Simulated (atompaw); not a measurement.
# Run report: Ti, pseudopotential generation

- system: titanium (Ti, Z = 22), core [Ne], reference valence 3s2 3p6 3d2 4s0 4p0 (an ion of charge +2), valence charge 12.
- method: PAW (atompaw) potential, LDA (PW92), scalar-relativistic, made with atompaw 4.2.0.5

**Input file**
```
Ti 22
LDA-PW scalarrelativistic loggrid 1500 logderivrange -8 5 326
4 4 3 0 0 0
4 0 0
4 1 0
3 2 2
0 0 0
c
c
v
v
c
v
v
v
2
1.60 1.35 1.30 1.35
n
n
y
8.41
n
custom polynom vanderbiltortho sinc
3 -0.5 ultrasoft
1.40
1.60
1.40
1.60
1.25
1.25
```

The lines that ask for output files, and the closing END, are left off the end of the input.

Command:
```bash
atompaw < Ti.input > Ti.log
```

**Output**
```
 Completed calculations for Ti (AE)

 Exchange-correlation type: LDA, Perdew-Wang correlation

 Radial integration grid is logarithmic
 r0 =   3.7230371E-04 h =   8.1906817E-03   n =      1500 rmax =   8.0000000E+01

 Scalar relativistic calculation

 AEatom converged in  26 iterations
   nz     =  22.00
   delta  =       5.085430030838E-17

 All Electron Orbital energies:
  n  l      occupancy      energy
  1  0      2.0000000E+00 -3.5811232E+02
  2  0      2.0000000E+00 -4.0528677E+01
  3  0      2.0000000E+00 -5.7523380E+00
  4  0      0.0000000E+00 -1.2442746E+00
  2  1      6.0000000E+00 -3.3806248E+01
  3  1      6.0000000E+00 -4.0253593E+00
  4  1      0.0000000E+00 -9.0710257E-01
  3  2      2.0000000E+00 -1.4646278E+00

 Total energy
   Total                    :    -1701.88208779478782

 ---
 Completed calculations for Ti (SC)

 Exchange-correlation type: LDA, Perdew-Wang correlation

 Radial integration grid is logarithmic
 r0 =   3.7230371E-04 h =   8.1906817E-03   n =      1500 rmax =   8.0000000E+01

 Scalar relativistic calculation

 SCatom converged in   1 iterations
   nz     =  22.00
   delta  =       9.238336582566E-19

 Valence Electron Orbital energies:
  n  l      occupancy      energy
   3  0      2.0000000E+00 -5.7523380E+00
   4  0      0.0000000E+00 -1.2442746E+00
   3  1      6.0000000E+00 -4.0253593E+00
   4  1      0.0000000E+00 -9.0710257E-01
   3  2      2.0000000E+00 -1.4646278E+00

 Total energy
   Total                    :    -1701.88208779539127
   Valence                  :     -177.88259164138930

 PAW parameters:
       lmax =            2
         rc =    1.6077642859252728
        irc =         1023
   rc_shape =    1.3536393684579595
    rc_vloc =    1.3099970778267238
    rc_core =    1.3536393684579595
   Vloc: Non norm-conserving form with l= 3;e=  -5.0000E-01
   Projector type: polynomial pseudization + Vanderbilt ortho.
   Sinc^2 compensation charge shape zeroed at   1.3536E+00

 Number of basis functions     6
 No.   n  nodes  l      Energy         Cp coeff         Occ
  1    3    2    0   -0.5752338E+01  0.4644500E+01  0.2000000E+01
  2    4    3    0   -0.1244275E+01  0.3183259E+02  0.0000000E+00
  3    3    1    1   -0.4025359E+01  0.2140922E+01  0.6000000E+01
  4    4    2    1   -0.9071026E+00  0.3877626E+02  0.0000000E+00
  5    3    0    2   -0.1464628E+01  0.1111160E+02  0.2000000E+01
  6  999    1    2    0.8410000E+01  0.1260345E+02  0.0000000E+00

 Eigenvalues of overlap operator (in the basis of projectors):
    1        5.66991068E-01
    2        1.18764819E+00
    3        3.02437916E+00
    4        7.81796903E+01
    5        1.75639651E+02
    6        2.34176329E+03

 Orbital leakage outside PAW augmentation regions
   orb  is_core?  %out_of_sphere
   1 0    T           0.00
   2 0    T           0.00
   3 0    F           7.19
   4 0    F          92.93
   2 1    T           0.00
   3 1    F          12.02
   4 1    F          94.80
   3 2    F          33.08

 Summary of PAW energies
   Total valence energy     :   -177.88262510045956
   Smooth energy            :     61.23307187774564
   One center               :   -239.11569697820519
   Smooth kinetic           :     42.71379085257161
   Vloc energy              :     -4.97129892877088
   Smooth exch-corr         :    -13.26190601563161
   One-center xc            :    -66.12438273614080
```

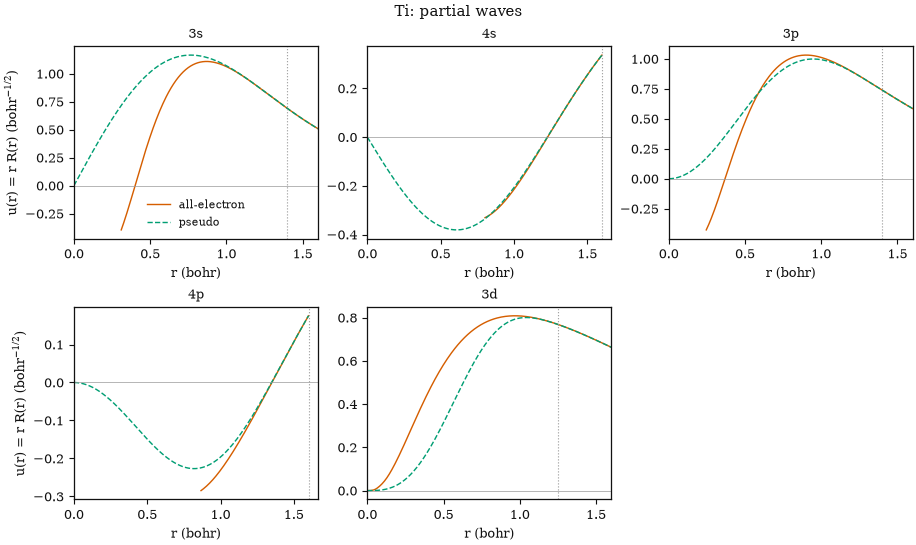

*Partial waves u(r) = r R(r), all-electron (solid) and pseudo (dashed). Dotted lines mark the matching radii. The innermost oscillations of some all-electron curves aren't drawn.*

Pseudo-waves: 3s has no node; 4s has a node at about 1.2 bohr; 3p has no node; 4p has a node at about 1.3 bohr; 3d has no node. A node in 4s and 4p is allowed, since a lower shell of the same l is also in the valence.

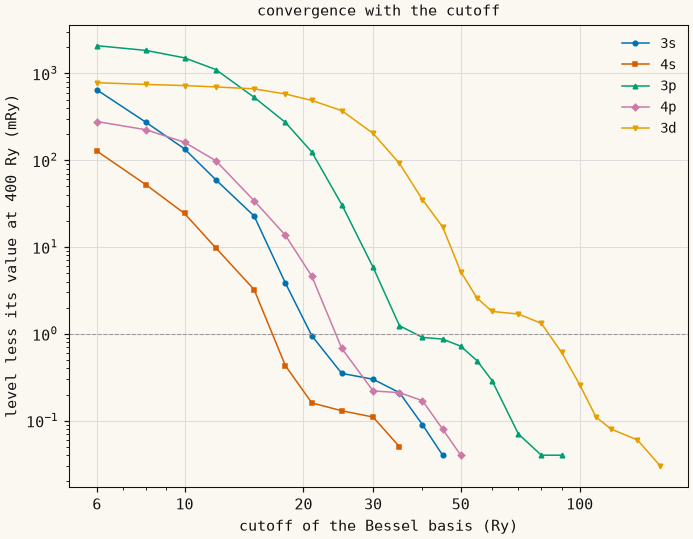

*The pseudo-atom Hamiltonian at the reference potential is diagonalised in spherical Bessel functions (20 bohr box) up to the cutoff. Curves: distance of each valence level from its value at 400 Ry.*

- Hardest occupied shell: 3d: its level needs 90 Ry to come within 1 mRy, against 40 Ry for 3p.
- Cutoffs for 10 and 1 mRy in the occupation-weighted sum of levels: 55 Ry and 100 Ry, on the ladder of cutoffs that was run.
- Cutoffs from which each level stays within 1 mRy: 3s: 21 Ry; 4s: 18 Ry; 3p: 40 Ry; 4p: 25 Ry; 3d: 90 Ry.

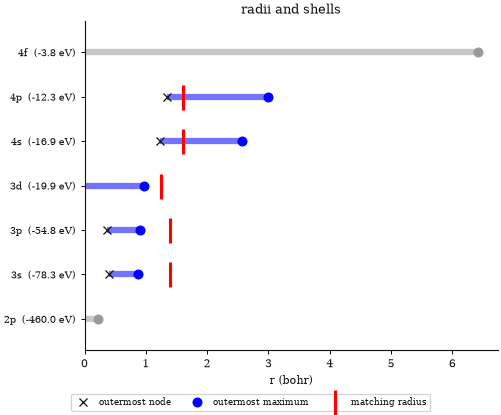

*Outer shells of the all-electron reference atom: each bar runs from the outermost node (or the nucleus) to the outermost maximum of u(r); the tick is the radius chosen for the pseudo-wave. Shells without a tick have no pseudo-wave of their own. Levels, nodes and maxima are from ld1.x, scalar-relativistic.*

- Radii against the shells: 3s: 1.40 bohr, outside the maximum; 3p: 1.40 bohr, outside the maximum; 3d: 1.25 bohr, outside the maximum; 4s: 1.60 bohr, between node and maximum; 4p: 1.60 bohr, between node and maximum.

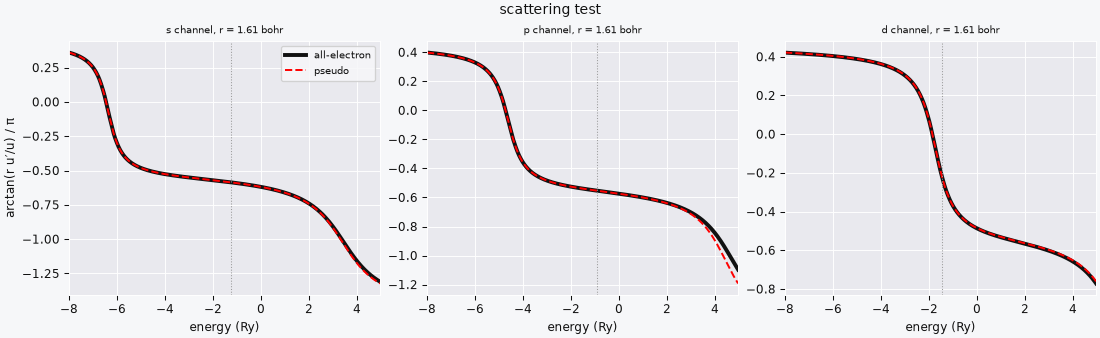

*Unwrapped phase arctan(r u′/u) in units of π against energy, all-electron (solid) and pseudo (dashed); the pseudo phase is matched to the all-electron one at the reference energy. Here u = r R(r). The dotted line marks the reference energy of the channel.*

- Ghost states: the plot shows none: the two phases stay within 0.31 rad of each other in all channels drawn. The separate test gives: no ghost state below the valence levels in the s, p, d, f channels.
- Range over which the phases agree within 0.05 rad: s: over the whole range drawn; p: up to about 3.2 Ry; d: over the whole range drawn.
- First channel to depart above its reference energy: the p channel: its phase error passes 0.05 rad 4.1 Ry above its reference energy, while s stays within 0.05 rad to the top of the range.
- Poles, where the radial function vanishes at the test radius: s: all-electron at -4.7 Ry, pseudo at -4.7 Ry; p: all-electron at -2.7 Ry, pseudo at -2.7 Ry; d: all-electron at 0.2 Ry, pseudo at 0.3 Ry.

**Results in brief**

- outcome: generated
- cutoffs needed: 55 Ry and 100 Ry (the cutoffs, on a coarse ladder, from which the occupation-weighted sum of valence levels, in a spherical-Bessel basis at the reference potential, stays within 10 and 1 mRy of its value at 400 Ry); ghost states and empty shells don't enter this sum
- ghost test: no ghost state below the valence levels in the s, p, d, f channels (spherical-Bessel basis up to 400 Ry, 20 bohr box)
- lowest eigenvalue of the overlap operator S in a Bessel basis (separate test): 0.54 (s channel)
- overlap eigenvalues printed by atompaw (projector basis): 0.567, 1.19, 3.02, 78.2, 176, 2.34e+03
- share of each valence orbital outside the PAW sphere: 3s 7 %, 4s 93 %, 3p 12 %, 4p 95 %, 3d 33 %
- range over which the phases arctan(r u′/u) at the test radius agree within 0.05 rad (a looser test near the poles than one of phase shifts): s: over the whole range computed; p: up to about 3.2 Ry; d: over the whole range computed
- valence energy, all-electron and PAW: −177.8826 and −177.8826 Ry
- hardware: 1 CPU thread, shared host
- wall time: 1.4 s
